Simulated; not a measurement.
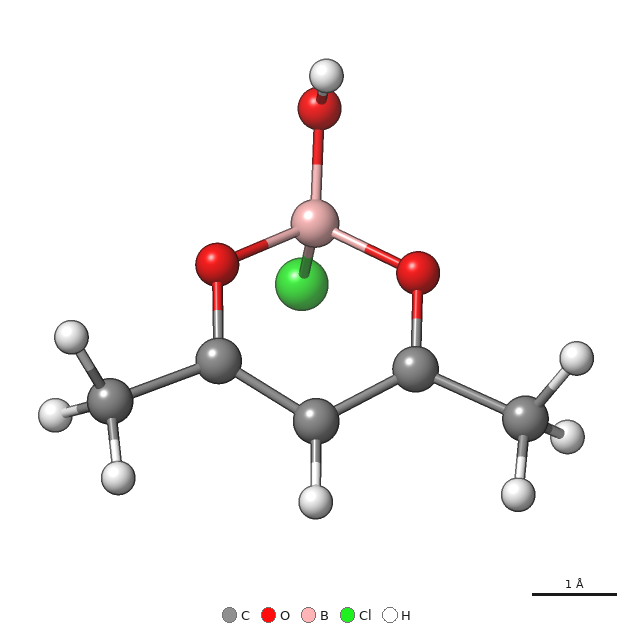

The picture shows the input geometry.

Input:

```yaml
crystal:
  periodic: [false, false, false]
  atoms:
    - {symbol: C, position_ang: [1.492029, -2.091458, -0.763895]}
    - {symbol: C, position_ang: [0.790259, -0.898161, -0.230160]}
    - {symbol: C, position_ang: [-0.267452, -0.290336, -0.892350]}
    - {symbol: C, position_ang: [-0.989001, 0.684449, -0.217211]}
    - {symbol: C, position_ang: [-2.260461, 1.245877, -0.736378]}
    - {symbol: O, position_ang: [-0.609289, 1.137747, 0.918882]}
    - {symbol: B, position_ang: [0.799694, 0.890382, 1.431571]}
    - {symbol: O, position_ang: [0.865314, 0.952831, 2.814167]}
    - {symbol: Cl, position_ang: [1.901898, 2.136017, 0.630801]}
    - {symbol: O, position_ang: [1.205416, -0.476428, 0.905682]}
    - {symbol: H, position_ang: [1.012090, -2.483637, -1.658247]}
    - {symbol: H, position_ang: [1.538427, -2.863872, 0.006454]}
    - {symbol: H, position_ang: [2.522960, -1.809975, -0.997419]}
    - {symbol: H, position_ang: [-0.604893, -0.661895, -1.847316]}
    - {symbol: H, position_ang: [-2.103916, 2.304759, -0.961597]}
    - {symbol: H, position_ang: [-2.600333, 0.731075, -1.632716]}
    - {symbol: H, position_ang: [-3.027086, 1.194173, 0.039375]}
    - {symbol: H, position_ang: [0.296843, 0.309951, 3.241956]}
basis:
  gaussian: {orbitals: "6-31G*"}
hamiltonian: {xc: {name: BLYP}}
md: {timestep: 0.5 fs, n_steps: 30, ensemble: nvt_langevin, temperature: 300, initial_velocities: maxwell_boltzmann, friction: 0.01, seed: 436}
```

Command:

```sh
dft run in.yaml --threads 4 --pin off --events-out ev --progress --plain --max-ram 66560MiB --backend cpu
```

Output (its end):

```
mean field -24654.40791132 eV, -906.0327793831 hartree, gradient 1.9e-5 eV, S^2 0.000000; 1 other end points of the search recorded, 0 dependent functions left out
the calculation of the forces begins
reference -24654.40827484 eV, -906.0327927421 hartree; 42, 42 occupied and 128, 128 virtual orbitals, 1948 factors
md step    30: t =    15.00 fs  T =   234.0 K  F+E_penalty+E_count = -24654.40791132 eV  E_kin = 0.544409 eV  (57 SCF iters)
Total energy: -24654.40827484 eV, -906.0327927421 hartree
Atom 0 at     1.465854    -2.245371    -0.835795 Å, force     1.833842     0.413107     0.865597 eV/Å
Atom 1 at     0.840571    -0.965029    -0.276678 Å, force    -0.222848     0.695067     1.336199 eV/Å
Atom 2 at    -0.303429    -0.369225    -0.881342 Å, force    -0.508830    -0.022525    -0.729375 eV/Å
Atom 3 at    -1.054487     0.617362    -0.203035 Å, force     1.273975     0.784657     0.823615 eV/Å
Atom 4 at    -2.327156     1.287076    -0.664556 Å, force     0.651809     1.020845    -0.035613 eV/Å
Atom 5 at    -0.567227     1.163737     0.912000 Å, force    -1.509846    -0.444269    -0.919240 eV/Å
Atom 6 at     0.786903     0.921404     1.437123 Å, force     0.929567    -0.139915     0.052152 eV/Å
Atom 7 at     0.809615     1.014189     2.838921 Å, force     0.120356    -0.957896     0.132799 eV/Å
Atom 8 at     1.937249     2.186188     0.651532 Å, force     0.115378     0.284201    -0.157515 eV/Å
Atom 9 at     1.296881    -0.469267     0.894969 Å, force    -0.531476    -0.879981    -1.386356 eV/Å
Atom 10 at     0.997261    -2.452843    -1.800242 Å, force     0.060576    -0.332581    -0.143373 eV/Å
Atom 11 at     1.338424    -3.097998    -0.105293 Å, force    -0.159884     0.579140    -0.570136 eV/Å
Atom 12 at     2.638095    -2.159873    -0.954206 Å, force    -1.972224     0.102014     0.097525 eV/Å
Atom 13 at    -0.687570    -0.652460    -1.890747 Å, force     0.431693    -0.244106     0.784706 eV/Å
Atom 14 at    -2.035214     2.368948    -0.903956 Å, force    -0.401339    -1.009587     0.268289 eV/Å
Atom 15 at    -2.732679     0.844668    -1.570756 Å, force    -0.254418    -0.268167    -0.246168 eV/Å
Atom 16 at    -3.079120     1.324835     0.148125 Å, force     0.151988    -0.065213    -0.186621 eV/Å
Atom 17 at     0.732768     0.096032     3.199508 Å, force    -0.008319     0.485208     0.013514 eV/Å
Dipole moment:    -0.821321    -1.112551    -0.765815 e Å
```

Self-consistency was reached.

Timing: the run behind this (18 atoms in its input) took 72 s on 4 threads of AMD EPYC 7R13. The host was shared with other jobs. The program was a development build.
